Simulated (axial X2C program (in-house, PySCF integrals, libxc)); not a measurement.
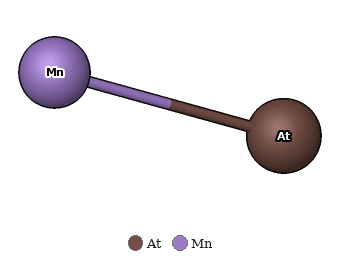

**Figure 1.** The molecule at the reference distance of 2.712 Å.

Relativistic diatomic calculation, with input and output: AtMn

AtMn, single determinant with M_S = 3 and |Λ| = 0. Computed at this level: PBE50, spin-free X2C-1e, At dyall-cv3z, Mn dyall-cv3z (cores contracted) (axial X2C program (in-house, PySCF integrals, libxc)).

Output:
```
spin-free X2C-1e  PBE50
basis functions 256  fitting functions 1417  grid points 5802
iter        total energy     max residual
   1     -24031.800544273     2.39e-01
   2     -24031.807264768     4.93e-03
   3     -24031.807496623     1.88e-02
   4     -24031.807663164     1.97e-03
   5     -24031.807666436     5.07e-04
   6     -24031.807668856     3.40e-04
   7     -24031.807668981     5.32e-05
   8     -24031.807669008     2.55e-05
   9     -24031.807669011     3.15e-06
converged
one-electron -33648.11699075  Coulomb 9674.90453200  exact exchange -233.17984706  xc functional -240.05458635  nuclear repulsion 414.63922316
```

The points of the curve:

```
R (Å)    E (hartree)  dipole (D; origin at the first atom, positive when the second is positive)  highest filled (eV)  lowest empty (eV)
2.549  −24031.804790                                                                        2.44                −6.37              −1.63
2.631  −24031.807313                                                                        2.89                −6.48              −1.73
2.712  −24031.807669                                                                        3.35                −6.59              −1.83
2.807  −24031.806064                                                                        3.90                −6.70              −1.95
2.902  −24031.802888                                                                        4.44                −6.81              −2.08
```

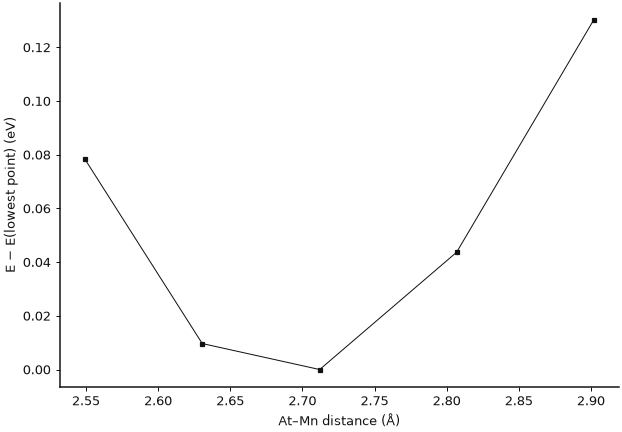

**Figure 2.** Energy at 5 bond lengths, for one set of occupations held fixed; the line joins the points. A polynomial of degree 3 through 5 points gives rₑ = 2.686 Å, ωₑ = 213.3 cm⁻¹ and Bₑ = 0.05365 cm⁻¹. The minimum lies 2.49 eV below At + Mn, each computed as one determinant at the same level.

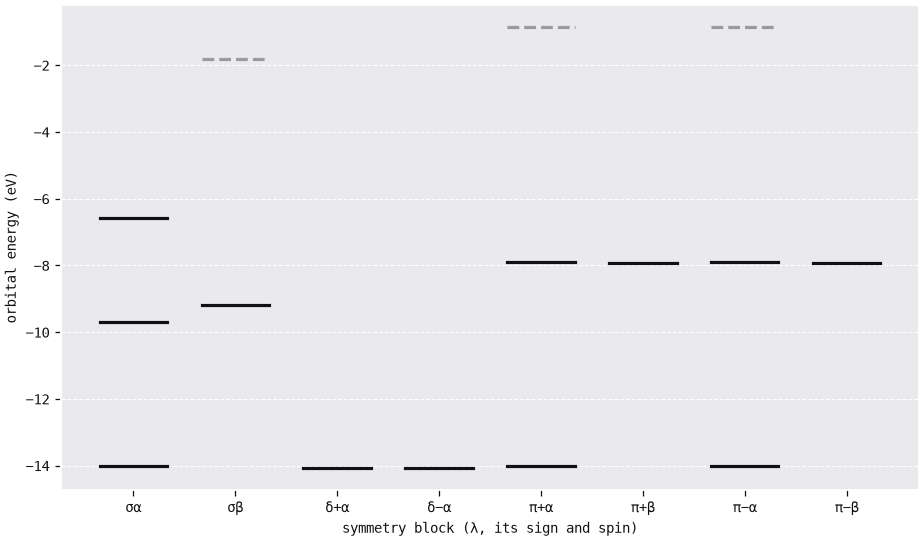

**Figure 3.** Orbital energies near the frontier at 2.71 Å, filled (solid) and empty (dashed); a label such as π−α means λ = −1 and α spin. The highest filled orbital (σα; 45 % Mn s, 30 % Mn p) lies at −6.59 eV, the lowest empty one (σβ; 75 % Mn s, 9 % Mn p) at −1.83 eV.

The input:
```
{"zs": [85, 25], "q": 0, "bas": ["dyall-cv3z", "dyall-cv3z"], "levels": ["PBE0", "HF", "PBE50"], "cc": true, "r0": 2.66, "thr": -1.0, "nmax": 90, "npts": 10, "nst": 2, "ntry": 6}
```

The line is the task of a batch: nuclear charges, charge, bases, the levels to run, a first guess of the distance and further settings. This report covers PBE50 without spin-orbit coupling. The log is that of the reference distance 2.712 Å.

The run was one of a batch that the task file lists, launched with:
```bash
python <driver script> task.json out
```

Key numbers:

| quantity | value |
| --- | --- |
| outcome | converged |
| bond length rₑ | 2.686 Å |
| ωₑ | 213.3 cm⁻¹ |
| energy at the minimum | −24031.80776 hartree |
| depth below the fragments | 2.49 eV |
| largest ⟨S²⟩ along the curve | 12.01 |
| hardware | 1 thread of Arm Neoverse V1, 24 GiB of memory available, shared host |
| wall time | 7.3 s |
| peak memory | 1 GiB |

Notes:

Limits: 5 of the 10 points asked for were kept.
